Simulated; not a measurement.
# Molecular dynamics of C$_{3}$H$_{7}$Al (part 1 of 5)

C$_{3}$H$_{7}$Al, computed with UKS B3LYP-D4/def2-SVP.

It belongs to a series of runs on one base structure; here: dynamics from the highest image of the converged band.

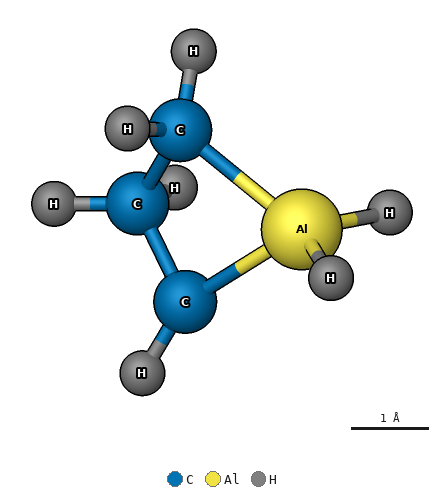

Fig. 1: The structure as given in the input (ball-and-stick view, seen at a tilt). Sticks mark near contacts.

### Input
```yaml
crystal:
  periodic: [false, false, false]
  atoms:
    - { symbol: C, position_ang: [0.352374, 0.836756, -0.574076] }
    - { symbol: C, position_ang: [-0.051845, 0.963506, 0.825354] }
    - { symbol: Al, position_ang: [-0.722895, -0.998636, 0.873022] }
    - { symbol: C, position_ang: [0.503132, -0.686081, -0.761523] }
    - { symbol: H, position_ang: [1.140756, 1.525046, -0.943147] }
    - { symbol: H, position_ang: [-0.580246, 1.198438, -1.085483] }
    - { symbol: H, position_ang: [0.256058, 1.868033, 1.382125] }
    - { symbol: H, position_ang: [-2.271163, -0.87868, 0.458762] }
    - { symbol: H, position_ang: [-0.316342, -1.856325, 2.155465] }
    - { symbol: H, position_ang: [1.543107, -0.979123, -0.552731] }
    - { symbol: H, position_ang: [0.212562, -1.049934, -1.757171] }
magnetization:
  spin_polarized: true
basis:
  gaussian: { orbitals: def2-SVP }
hamiltonian:
  xc: b3lyp
  dispersion: d4
md:
  timestep: 0.5
  n_steps: 200
  ensemble: nve
  temperature: 100.0
  initial_velocities: maxwell_boltzmann
  seed: 3820
```

Run on 2 threads of Intel Xeon (Sapphire Rapids), 16 GiB of memory available, shared host.

Launched with:
```bash
dft run input.yaml --threads 2 --pin off --max-ram 3072MiB --backend cpu --events-out ev --progress --plain --runs-dir out
```

### Log
```
Engine: dft, x86_64-unknown-linux-gnu
Functional definition: B3LYP
  parameter a0 = 0.2
  parameter ax = 0.72
  parameter ac = 0.81
  exchange = (1 - a0 - ax)*slater_x + ax*b88_x + a0*exact_x
  correlation = (1 - ac)*vwn_rpa_c + ac*lyp_c
1052 factors; integrals over basis functions are off by at most 3.7e-4 eV
mean field evaluation 1: about -9807.8317 eV, gradient 3.6e1 eV
mean field evaluation 2: about -9796.3486 eV, gradient 5.5e1 eV
mean field evaluation 4: about -9814.6755 eV, gradient 3.8e0 eV
mean field evaluation 8: about -9814.7852 eV, gradient 9.5e-2 eV
mean field evaluation 16: about -9814.7853 eV, gradient 2.9e-5 eV
mean field -9814.78530500 eV, -360.6867072583 hartree, gradient 2.9e-5 eV, S^2 0.000000; 2 other end points of the search recorded, 0 dependent functions left out
the calculation of the forces begins
reference -9814.78556223 eV, -360.6867167114 hartree; 19, 19 occupied and 76, 76 virtual orbitals, 1052 factors
md step     0: t =     0.00 fs  T =   100.0 K  F+E_penalty+E_count = -9815.12189164 eV  E_kin = 0.116334 eV  conserved = -9815.00555764 eV  (52 SCF iters)
these checks for a lower state are left out or cut short: starts, cluster_reference, orbital_swaps, neighbouring_geometries, increment
1052 factors; integrals over basis functions are off by at most 3.6e-4 eV
mean field -9814.78180100 eV, -360.6865784889 hartree, gradient 1.8e-5 eV, S^2 0.000000; 0 other end points of the search recorded, 0 dependent functions left out
the calculation of the forces begins
reference -9814.78205828 eV, -360.6865879437 hartree; 19, 19 occupied and 76, 76 virtual orbitals, 1052 factors
md step     1: t =     0.50 fs  T =    97.1 K  F+E_penalty+E_count = -9815.11847693 eV  E_kin = 0.112997 eV  conserved = -9815.00547960 eV  (33 SCF iters)
[... from here on the SCF iterations and repeated set-up lines of each step are left out, up to the last step ...]
md step     2: t =     1.00 fs  T =    89.5 K  F+E_penalty+E_count = -9815.10940177 eV  E_kin = 0.104076 eV  conserved = -9815.00532534 eV  (32 SCF iters)
md step     3: t =     1.50 fs  T =    79.0 K  F+E_penalty+E_count = -9815.09702009 eV  E_kin = 0.091879 eV  conserved = -9815.00514141 eV  (32 SCF iters)
md step     4: t =     2.00 fs  T =    68.1 K  F+E_penalty+E_count = -9815.08419167 eV  E_kin = 0.079219 eV  conserved = -9815.00497316 eV  (33 SCF iters)
md step     5: t =     2.50 fs  T =    59.1 K  F+E_penalty+E_count = -9815.07355712 eV  E_kin = 0.068701 eV  conserved = -9815.00485647 eV  (32 SCF iters)
md step     6: t =     3.00 fs  T =    53.4 K  F+E_penalty+E_count = -9815.06695891 eV  E_kin = 0.062146 eV  conserved = -9815.00481247 eV  (33 SCF iters)
md step     7: t =     3.50 fs  T =    51.8 K  F+E_penalty+E_count = -9815.06509641 eV  E_kin = 0.060251 eV  conserved = -9815.00484575 eV  (31 SCF iters)
md step     8: t =     4.00 fs  T =    53.7 K  F+E_penalty+E_count = -9815.06744718 eV  E_kin = 0.062502 eV  conserved = -9815.00494540 eV  (34 SCF iters)
md step     9: t =     4.50 fs  T =    57.9 K  F+E_penalty+E_count = -9815.07244162 eV  E_kin = 0.067354 eV  conserved = -9815.00508778 eV  (33 SCF iters)
md step    10: t =     5.00 fs  T =    62.4 K  F+E_penalty+E_count = -9815.07784730 eV  E_kin = 0.072607 eV  conserved = -9815.00523998 eV  (33 SCF iters)
md step    11: t =     5.50 fs  T =    65.3 K  F+E_penalty+E_count = -9815.08130387 eV  E_kin = 0.075940 eV  conserved = -9815.00536384 eV  (34 SCF iters)
md step    12: t =     6.00 fs  T =    64.9 K  F+E_penalty+E_count = -9815.08093566 eV  E_kin = 0.075514 eV  conserved = -9815.00542175 eV  (34 SCF iters)
md step    13: t =     6.50 fs  T =    60.6 K  F+E_penalty+E_count = -9815.07593986 eV  E_kin = 0.070553 eV  conserved = -9815.00538639 eV  (34 SCF iters)
md step    14: t =     7.00 fs  T =    53.1 K  F+E_penalty+E_count = -9815.06699258 eV  E_kin = 0.061738 eV  conserved = -9815.00525419 eV  (34 SCF iters)
md step    15: t =     7.50 fs  T =    44.0 K  F+E_penalty+E_count = -9815.05626746 eV  E_kin = 0.051210 eV  conserved = -9815.00505737 eV  (33 SCF iters)
md step    16: t =     8.00 fs  T =    36.1 K  F+E_penalty+E_count = -9815.04689968 eV  E_kin = 0.042036 eV  conserved = -9815.00486323 eV  (33 SCF iters)
md step    17: t =     8.50 fs  T =    32.0 K  F+E_penalty+E_count = -9815.04193040 eV  E_kin = 0.037179 eV  conserved = -9815.00475159 eV  (47 SCF iters)
md step    18: t =     9.00 fs  T =    32.9 K  F+E_penalty+E_count = -9815.04308869 eV  E_kin = 0.038313 eV  conserved = -9815.00477535 eV  (46 SCF iters)
md step    19: t =     9.50 fs  T =    38.7 K  F+E_penalty+E_count = -9815.04999714 eV  E_kin = 0.045068 eV  conserved = -9815.00492899 eV  (33 SCF iters)
md step    20: t =    10.00 fs  T =    47.4 K  F+E_penalty+E_count = -9815.06026256 eV  E_kin = 0.055114 eV  conserved = -9815.00514889 eV  (34 SCF iters)
md step    21: t =    10.50 fs  T =    56.0 K  F+E_penalty+E_count = -9815.07044184 eV  E_kin = 0.065095 eV  conserved = -9815.00534704 eV  (43 SCF iters)
md step    22: t =    11.00 fs  T =    61.8 K  F+E_penalty+E_count = -9815.07738600 eV  E_kin = 0.071932 eV  conserved = -9815.00545421 eV  (44 SCF iters)
md step    23: t =    11.50 fs  T =    63.5 K  F+E_penalty+E_count = -9815.07932191 eV  E_kin = 0.073877 eV  conserved = -9815.00544491 eV  (35 SCF iters)
md step    24: t =    12.00 fs  T =    61.0 K  F+E_penalty+E_count = -9815.07627664 eV  E_kin = 0.070939 eV  conserved = -9815.00533752 eV  (34 SCF iters)
md step    25: t =    12.50 fs  T =    55.6 K  F+E_penalty+E_count = -9815.06982665 eV  E_kin = 0.064650 eV  conserved = -9815.00517714 eV  (34 SCF iters)
md step    26: t =    13.00 fs  T =    49.3 K  F+E_penalty+E_count = -9815.06241617 eV  E_kin = 0.057401 eV  conserved = -9815.00501498 eV  (33 SCF iters)
md step    27: t =    13.50 fs  T =    44.4 K  F+E_penalty+E_count = -9815.05655735 eV  E_kin = 0.051664 eV  conserved = -9815.00489323 eV  (32 SCF iters)
md step    28: t =    14.00 fs  T =    42.4 K  F+E_penalty+E_count = -9815.05415777 eV  E_kin = 0.049321 eV  conserved = -9815.00483665 eV  (32 SCF iters)
md step    29: t =    14.50 fs  T =    44.1 K  F+E_penalty+E_count = -9815.05611184 eV  E_kin = 0.051260 eV  conserved = -9815.00485186 eV  (55 SCF iters)
md step    30: t =    15.00 fs  T =    49.2 K  F+E_penalty+E_count = -9815.06218379 eV  E_kin = 0.057254 eV  conserved = -9815.00492981 eV  (33 SCF iters)
md step    31: t =    15.50 fs  T =    56.8 K  F+E_penalty+E_count = -9815.07114139 eV  E_kin = 0.066090 eV  conserved = -9815.00505113 eV  (33 SCF iters)
md step    32: t =    16.00 fs  T =    65.2 K  F+E_penalty+E_count = -9815.08106311 eV  E_kin = 0.075872 eV  conserved = -9815.00519094 eV  (33 SCF iters)
md step    33: t =    16.50 fs  T =    72.6 K  F+E_penalty+E_count = -9815.08974476 eV  E_kin = 0.084423 eV  conserved = -9815.00532145 eV  (33 SCF iters)
md step    34: t =    17.00 fs  T =    77.1 K  F+E_penalty+E_count = -9815.09515416 eV  E_kin = 0.089740 eV  conserved = -9815.00541411 eV  (33 SCF iters)
md step    35: t =    17.50 fs  T =    77.8 K  F+E_penalty+E_count = -9815.09589329 eV  E_kin = 0.090451 eV  conserved = -9815.00544244 eV  (33 SCF iters)
md step    36: t =    18.00 fs  T =    74.1 K  F+E_penalty+E_count = -9815.09161138 eV  E_kin = 0.086223 eV  conserved = -9815.00538881 eV  (33 SCF iters)
md step    37: t =    18.50 fs  T =    67.1 K  F+E_penalty+E_count = -9815.08325917 eV  E_kin = 0.078004 eV  conserved = -9815.00525518 eV  (32 SCF iters)
md step    38: t =    19.00 fs  T =    58.4 K  F+E_penalty+E_count = -9815.07302374 eV  E_kin = 0.067951 eV  conserved = -9815.00507290 eV  (32 SCF iters)
md step    39: t =    19.50 fs  T =    50.6 K  F+E_penalty+E_count = -9815.06381011 eV  E_kin = 0.058909 eV  conserved = -9815.00490158 eV  (32 SCF iters)
md step    40: t =    20.00 fs  T =    46.0 K  F+E_penalty+E_count = -9815.05830894 eV  E_kin = 0.053500 eV  conserved = -9815.00480855 eV  (32 SCF iters)
md step    41: t =    20.50 fs  T =    45.7 K  F+E_penalty+E_count = -9815.05797078 eV  E_kin = 0.053136 eV  conserved = -9815.00483486 eV  (32 SCF iters)
md step    42: t =    21.00 fs  T =    49.4 K  F+E_penalty+E_count = -9815.06239417 eV  E_kin = 0.057425 eV  conserved = -9815.00496900 eV  (33 SCF iters)
md step    43: t =    21.50 fs  T =    55.3 K  F+E_penalty+E_count = -9815.06950495 eV  E_kin = 0.064354 eV  conserved = -9815.00515078 eV  (33 SCF iters)
md step    44: t =    22.00 fs  T =    61.2 K  F+E_penalty+E_count = -9815.07646882 eV  E_kin = 0.071165 eV  conserved = -9815.00530352 eV  (33 SCF iters)
md step    45: t =    22.50 fs  T =    64.9 K  F+E_penalty+E_count = -9815.08085866 eV  E_kin = 0.075486 eV  conserved = -9815.00537251 eV  (33 SCF iters)
md step    46: t =    23.00 fs  T =    65.5 K  F+E_penalty+E_count = -9815.08150641 eV  E_kin = 0.076161 eV  conserved = -9815.00534519 eV  (33 SCF iters)
md step    47: t =    23.50 fs  T =    63.2 K  F+E_penalty+E_count = -9815.07872666 eV  E_kin = 0.073480 eV  conserved = -9815.00524647 eV  (33 SCF iters)
md step    48: t =    24.00 fs  T =    59.2 K  F+E_penalty+E_count = -9815.07396184 eV  E_kin = 0.068842 eV  conserved = -9815.00511991 eV  (33 SCF iters)
md step    49: t =    24.50 fs  T =    55.1 K  F+E_penalty+E_count = -9815.06912447 eV  E_kin = 0.064117 eV  conserved = -9815.00500763 eV  (32 SCF iters)
md step    50: t =    25.00 fs  T =    52.4 K  F+E_penalty+E_count = -9815.06594261 eV  E_kin = 0.061005 eV  conserved = -9815.00493741 eV  (33 SCF iters)
md step    51: t =    25.50 fs  T =    52.1 K  F+E_penalty+E_count = -9815.06551284 eV  E_kin = 0.060594 eV  conserved = -9815.00491922 eV  (33 SCF iters)
md step    52: t =    26.00 fs  T =    54.3 K  F+E_penalty+E_count = -9815.06812781 eV  E_kin = 0.063180 eV  conserved = -9815.00494793 eV  (33 SCF iters)
md step    53: t =    26.50 fs  T =    58.7 K  F+E_penalty+E_count = -9815.07333947 eV  E_kin = 0.068329 eV  conserved = -9815.00501009 eV  (32 SCF iters)
md step    54: t =    27.00 fs  T =    64.5 K  F+E_penalty+E_count = -9815.08016386 eV  E_kin = 0.075074 eV  conserved = -9815.00508969 eV  (31 SCF iters)
md step    55: t =    27.50 fs  T =    70.6 K  F+E_penalty+E_count = -9815.08733498 eV  E_kin = 0.082163 eV  conserved = -9815.00517205 eV  (32 SCF iters)
md step    56: t =    28.00 fs  T =    75.9 K  F+E_penalty+E_count = -9815.09354648 eV  E_kin = 0.088302 eV  conserved = -9815.00524461 eV  (32 SCF iters)
md step    57: t =    28.50 fs  T =    79.4 K  F+E_penalty+E_count = -9815.09766262 eV  E_kin = 0.092367 eV  conserved = -9815.00529586 eV  (32 SCF iters)
md step    58: t =    29.00 fs  T =    80.5 K  F+E_penalty+E_count = -9815.09890937 eV  E_kin = 0.093595 eV  conserved = -9815.00531431 eV  (32 SCF iters)
md step    59: t =    29.50 fs  T =    78.9 K  F+E_penalty+E_count = -9815.09705667 eV  E_kin = 0.091767 eV  conserved = -9815.00528965 eV  (32 SCF iters)
md step    60: t =    30.00 fs  T =    75.1 K  F+E_penalty+E_count = -9815.09256724 eV  E_kin = 0.087349 eV  conserved = -9815.00521823 eV  (32 SCF iters)
md step    61: t =    30.50 fs  T =    70.1 K  F+E_penalty+E_count = -9815.08663000 eV  E_kin = 0.081519 eV  conserved = -9815.00511091 eV  (32 SCF iters)
md step    62: t =    31.00 fs  T =    65.3 K  F+E_penalty+E_count = -9815.08096702 eV  E_kin = 0.075970 eV  conserved = -9815.00499732 eV  (33 SCF iters)
md step    63: t =    31.50 fs  T =    62.3 K  F+E_penalty+E_count = -9815.07736376 eV  E_kin = 0.072445 eV  conserved = -9815.00491895 eV  (51 SCF iters)
md step    64: t =    32.00 fs  T =    62.0 K  F+E_penalty+E_count = -9815.07703756 eV  E_kin = 0.072128 eV  conserved = -9815.00490935 eV  (32 SCF iters)
md step    65: t =    32.50 fs  T =    64.6 K  F+E_penalty+E_count = -9815.08013409 eV  E_kin = 0.075160 eV  conserved = -9815.00497426 eV  (32 SCF iters)
md step    66: t =    33.00 fs  T =    69.3 K  F+E_penalty+E_count = -9815.08564738 eV  E_kin = 0.080562 eV  conserved = -9815.00508537 eV  (31 SCF iters)
md step    67: t =    33.50 fs  T =    74.5 K  F+E_penalty+E_count = -9815.09184603 eV  E_kin = 0.086650 eV  conserved = -9815.00519558 eV  (32 SCF iters)
md step    68: t =    34.00 fs  T =    78.8 K  F+E_penalty+E_count = -9815.09698199 eV  E_kin = 0.091718 eV  conserved = -9815.00526446 eV  (30 SCF iters)
md step    69: t =    34.50 fs  T =    81.3 K  F+E_penalty+E_count = -9815.09990962 eV  E_kin = 0.094633 eV  conserved = -9815.00527613 eV  (31 SCF iters)
md step    70: t =    35.00 fs  T =    81.8 K  F+E_penalty+E_count = -9815.10034592 eV  E_kin = 0.095106 eV  conserved = -9815.00524041 eV  (31 SCF iters)
md step    71: t =    35.50 fs  T =    80.4 K  F+E_penalty+E_count = -9815.09874486 eV  E_kin = 0.093564 eV  conserved = -9815.00518095 eV  (31 SCF iters)
md step    72: t =    36.00 fs  T =    78.1 K  F+E_penalty+E_count = -9815.09595302 eV  E_kin = 0.090832 eV  conserved = -9815.00512094 eV  (31 SCF iters)
md step    73: t =    36.50 fs  T =    75.5 K  F+E_penalty+E_count = -9815.09285979 eV  E_kin = 0.087786 eV  conserved = -9815.00507394 eV  (31 SCF iters)
md step    74: t =    37.00 fs  T =    73.2 K  F+E_penalty+E_count = -9815.09018380 eV  E_kin = 0.085141 eV  conserved = -9815.00504250 eV  (30 SCF iters)
md step    75: t =    37.50 fs  T =    71.7 K  F+E_penalty+E_count = -9815.08842287 eV  E_kin = 0.083401 eV  conserved = -9815.00502203 eV  (31 SCF iters)
md step    76: t =    38.00 fs  T =    71.3 K  F+E_penalty+E_count = -9815.08791116 eV  E_kin = 0.082904 eV  conserved = -9815.00500714 eV  (31 SCF iters)
md step    77: t =    38.50 fs  T =    72.1 K  F+E_penalty+E_count = -9815.08889361 eV  E_kin = 0.083897 eV  conserved = -9815.00499613 eV  (31 SCF iters)
md step    78: t =    39.00 fs  T =    74.4 K  F+E_penalty+E_count = -9815.09154649 eV  E_kin = 0.086554 eV  conserved = -9815.00499292 eV  (31 SCF iters)
md step    79: t =    39.50 fs  T =    78.1 K  F+E_penalty+E_count = -9815.09591652 eV  E_kin = 0.090911 eV  conserved = -9815.00500509 eV  (31 SCF iters)
md step    80: t =    40.00 fs  T =    83.2 K  F+E_penalty+E_count = -9815.10180627 eV  E_kin = 0.096767 eV  conserved = -9815.00503931 eV  (30 SCF iters)
md step    81: t =    40.50 fs  T =    89.0 K  F+E_penalty+E_count = -9815.10867661 eV  E_kin = 0.103581 eV  conserved = -9815.00509608 eV  (30 SCF iters)
md step    82: t =    41.00 fs  T =    95.0 K  F+E_penalty+E_count = -9815.11565048 eV  E_kin = 0.110485 eV  conserved = -9815.00516503 eV  (30 SCF iters)
md step    83: t =    41.50 fs  T =   100.1 K  F+E_penalty+E_count = -9815.12167779 eV  E_kin = 0.116452 eV  conserved = -9815.00522575 eV  (30 SCF iters)
md step    84: t =    42.00 fs  T =   103.7 K  F+E_penalty+E_count = -9815.12584682 eV  E_kin = 0.120592 eV  conserved = -9815.00525498 eV  (30 SCF iters)
md step    85: t =    42.50 fs  T =   105.3 K  F+E_penalty+E_count = -9815.12773711 eV  E_kin = 0.122500 eV  conserved = -9815.00523677 eV  (30 SCF iters)
md step    86: t =    43.00 fs  T =   105.3 K  F+E_penalty+E_count = -9815.12765340 eV  E_kin = 0.122481 eV  conserved = -9815.00517273 eV  (29 SCF iters)
md step    87: t =    43.50 fs  T =   104.5 K  F+E_penalty+E_count = -9815.12659565 eV  E_kin = 0.121511 eV  conserved = -9815.00508418 eV  (30 SCF iters)
md step    88: t =    44.00 fs  T =   104.0 K  F+E_penalty+E_count = -9815.12593476 eV  E_kin = 0.120931 eV  conserved = -9815.00500374 eV  (29 SCF iters)
md step    89: t =    44.50 fs  T =   104.8 K  F+E_penalty+E_count = -9815.12691807 eV  E_kin = 0.121958 eV  conserved = -9815.00496029 eV  (29 SCF iters)
md step    90: t =    45.00 fs  T =   107.7 K  F+E_penalty+E_count = -9815.13022744 eV  E_kin = 0.125261 eV  conserved = -9815.00496656 eV  (29 SCF iters)
md step    91: t =    45.50 fs  T =   112.4 K  F+E_penalty+E_count = -9815.13577997 eV  E_kin = 0.130765 eV  conserved = -9815.00501519 eV  (29 SCF iters)
md step    92: t =    46.00 fs  T =   118.4 K  F+E_penalty+E_count = -9815.14282465 eV  E_kin = 0.137738 eV  conserved = -9815.00508628 eV  (29 SCF iters)
md step    93: t =    46.50 fs  T =   124.7 K  F+E_penalty+E_count = -9815.15023728 eV  E_kin = 0.145080 eV  conserved = -9815.00515760 eV  (29 SCF iters)
md step    94: t =    47.00 fs  T =   130.4 K  F+E_penalty+E_count = -9815.15686337 eV  E_kin = 0.151652 eV  conserved = -9815.00521179 eV  (28 SCF iters)
md step    95: t =    47.50 fs  T =   134.6 K  F+E_penalty+E_count = -9815.16179811 eV  E_kin = 0.156560 eV  conserved = -9815.00523838 eV  (29 SCF iters)
md step    96: t =    48.00 fs  T =   137.0 K  F+E_penalty+E_count = -9815.16456648 eV  E_kin = 0.159334 eV  conserved = -9815.00523240 eV  (29 SCF iters)
md step    97: t =    48.50 fs  T =   137.6 K  F+E_penalty+E_count = -9815.16521363 eV  E_kin = 0.160020 eV  conserved = -9815.00519388 eV  (30 SCF iters)
md step    98: t =    49.00 fs  T =   136.8 K  F+E_penalty+E_count = -9815.16431531 eV  E_kin = 0.159188 eV  conserved = -9815.00512696 eV  (28 SCF iters)
md step    99: t =    49.50 fs  T =   135.7 K  F+E_penalty+E_count = -9815.16290979 eV  E_kin = 0.157868 eV  conserved = -9815.00504169 eV  (28 SCF iters)
md step   100: t =    50.00 fs  T =   135.3 K  F+E_penalty+E_count = -9815.16233736 eV  E_kin = 0.157384 eV  conserved = -9815.00495317 eV  (28 SCF iters)
md step   101: t =    50.50 fs  T =   136.8 K  F+E_penalty+E_count = -9815.16399456 eV  E_kin = 0.159115 eV  conserved = -9815.00488002 eV  (28 SCF iters)
md step   102: t =    51.00 fs  T =   141.1 K  F+E_penalty+E_count = -9815.16903488 eV  E_kin = 0.164195 eV  conserved = -9815.00484027 eV  (28 SCF iters)
md step   103: t =    51.50 fs  T =   148.9 K  F+E_penalty+E_count = -9815.17808173 eV  E_kin = 0.173235 eV  conserved = -9815.00484638 eV  (28 SCF iters)
md step   104: t =    52.00 fs  T =   160.0 K  F+E_penalty+E_count = -9815.19103358 eV  E_kin = 0.186133 eV  conserved = -9815.00490088 eV  (28 SCF iters)
md step   105: t =    52.50 fs  T =   173.7 K  F+E_penalty+E_count = -9815.20702718 eV  E_kin = 0.202033 eV  conserved = -9815.00499455 eV  (28 SCF iters)
md step   106: t =    53.00 fs  T =   188.7 K  F+E_penalty+E_count = -9815.22458366 eV  E_kin = 0.219474 eV  conserved = -9815.00510936 eV  (28 SCF iters)
md step   107: t =    53.50 fs  T =   203.4 K  F+E_penalty+E_count = -9815.24190076 eV  E_kin = 0.236681 eV  conserved = -9815.00521935 eV  (28 SCF iters, 3 dispersion substeps)
md step   108: t =    54.00 fs  T =   216.5 K  F+E_penalty+E_count = -9815.25720784 eV  E_kin = 0.251904 eV  conserved = -9815.00530408 eV  (29 SCF iters, 3 dispersion substeps)
md step   109: t =    54.50 fs  T =   226.7 K  F+E_penalty+E_count = -9815.26906058 eV  E_kin = 0.263712 eV  conserved = -9815.00534857 eV  (29 SCF iters, 3 dispersion substeps)
md step   110: t =    55.00 fs  T =   233.1 K  F+E_penalty+E_count = -9815.27652222 eV  E_kin = 0.271177 eV  conserved = -9815.00534547 eV  (28 SCF iters, 3 dispersion substeps)
md step   111: t =    55.50 fs  T =   235.7 K  F+E_penalty+E_count = -9815.27947838 eV  E_kin = 0.274186 eV  conserved = -9815.00529273 eV  (28 SCF iters, 3 dispersion substeps)
md step   112: t =    56.00 fs  T =   235.5 K  F+E_penalty+E_count = -9815.27921626 eV  E_kin = 0.274007 eV  conserved = -9815.00520973 eV  (28 SCF iters, 3 dispersion substeps)
md step   113: t =    56.50 fs  T =   234.5 K  F+E_penalty+E_count = -9815.27797641 eV  E_kin = 0.272844 eV  conserved = -9815.00513252 eV  (28 SCF iters, 3 dispersion substeps)
```

The B3LYP-D4/def2-SVP dynamics run behind this (11 atoms in its input) needed 7.4 min (wall time) on 2 threads of Intel Xeon Platinum 8488C (Sapphire Rapids). The machine was shared, so the time is rough. The program was a development build.
